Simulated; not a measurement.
**AlBH3SClO: single-point calculation**

System: AlBH3SClO.
Method: RPA (PBE)/def2-SVPD, RKS.

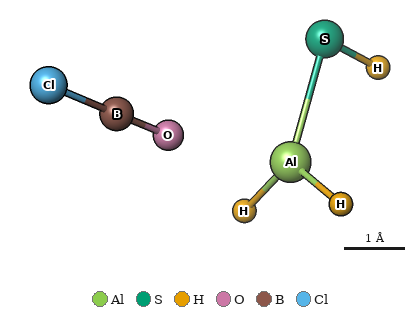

Figure 1. The structure (ball-and-stick view, seen at a tilt). Sticks mark near contacts. Bond lengths as drawn: Al–H 1.55 Å, Al–S 2.21 Å, B–Cl 1.60 Å, B–O 1.21 Å and H–S 1.32 Å.

Input file
```yaml
crystal:
  periodic: [false, false, false]
  atoms:
    - {symbol: Al, position_ang: [0.632510, -0.634180, -0.417840]}
    - {symbol: S, position_ang: [1.949140, 0.757620, 0.692380]}
    - {symbol: H, position_ang: [0.330340, -2.006270, 0.242390]}
    - {symbol: H, position_ang: [0.554380, -0.455180, -1.956710]}
    - {symbol: H, position_ang: [3.009920, 0.152720, 0.180220]}
    - {symbol: O, position_ang: [-1.738060, 0.381910, 0.121320]}
    - {symbol: B, position_ang: [-2.750560, 0.910070, 0.508280]}
    - {symbol: Cl, position_ang: [-4.095000, 1.604370, 1.039820]}
basis:
  gaussian: {orbitals: def2-SVPD}
hamiltonian: {xc: pbe}
correlation: {method: rpa, frozen_orbitals: {Al: 5, B: 1, Cl: 5, H: 0, O: 1, S: 5}}
```

Hardware: 1 thread of Intel Xeon @ 2.70GHz, 189 GiB of memory available, shared host.

Command:
```bash
dft run input.yaml --threads 1 --pin off --max-ram 2610MiB --events-out events.jsonl --progress --plain --runs-dir runs
```

What the program printed
```
Functional definition: PBE
  name "PBE"
  parameter kappa = 0.804
  parameter beta = 0.06672455060314922
  exchange = pbe_x(kappa = kappa, mu = beta*pi^2/3)
  correlation = pbe_c(beta = beta)
1362 factors; integrals over basis functions are off by at most 8.0e-4 eV
mean field evaluation 1: about -32693.0671 eV, gradient 6.5e1 eV
mean field evaluation 2: about -32693.0630 eV, gradient 6.5e1 eV
mean field evaluation 4: about -32700.3132 eV, gradient 2.5e1 eV
mean field evaluation 8: about -32701.9665 eV, gradient 8.6e-1 eV
mean field evaluation 16: about -32701.9673 eV, gradient 6.5e-4 eV
mean field -32701.96729216 eV, -1201.7751317973 hartree, gradient 1.3e-6 eV, S^2 0.000000; 0 other end points of the search recorded, 0 dependent functions left out
17 core orbitals not correlated: weight in the atoms' cores, before any rotation towards them, 1.000 or more for the frozen orbitals, at most 0.000 for the correlated occupied ones
reference -32651.06851668 eV, -1199.9046362987 hartree; 14, 14 occupied and 114, 114 virtual orbitals, 1362 factors
Total energy: -32679.15738570 eV, -1200.9368831961 hartree
```

Key numbers

```tsv
quantity	value
outcome	converged
total energy	−1200.936883 hartree
SCF energy	−1201.775134 hartree
correlation energy	−1.032247 hartree
basis functions	145
SCF solution under orbital rotations	stable
wall time	8.7 s
peak memory	0.28 GiB
```
